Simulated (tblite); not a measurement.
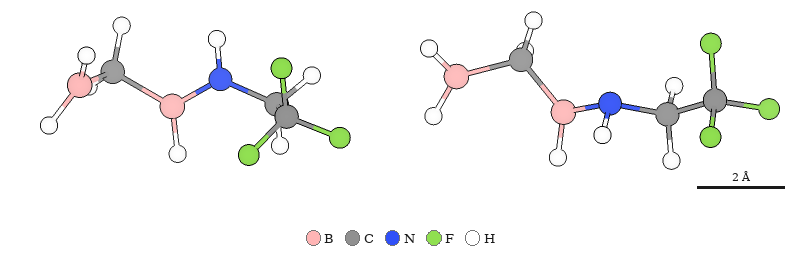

Two geometries of C₃H₈B₂F₃N, drawn at one scale. One is the start of a relaxation, the other its converged end. A ball-and-stick model, seen at a tilt.

All numbers below come from GFN2-xTB geometry optimisation, gas phase (tblite 0.8.0). 

### Which of the two is the end point?

The left one is the relaxed one. The energy falls by 142.7 kJ/mol in 185 geometry steps. The largest move after the best rigid fit is that of an H atom, 2.62 Å. By element the largest moves are H 2.62 Å, F 1.52 Å, N 1.20 Å, B 0.96 Å, C 0.80 Å. Among the contacts that change: B–N 1.530 → 1.389 Å, C–F 1.388 → 1.337 Å, C–N 1.476 → 1.437 Å, C–H 1.125 → 1.088 Å. Bond angles that change, for instance: B–N–C 108.6° → 127.0°, B–N–H 106.4° → 120.2°, B–C–B 110.3° → 106.2°. Among other motions, groups turn about B–C by about 30°, B–C by about 30°.

The GFN2-xTB geometry optimisation behind this (17 atoms in its input) took 1.1 s of wall time on one thread of Intel Xeon Platinum 8488C, with a peak memory of 0.18 GiB. The host was shared, so the time is rough.
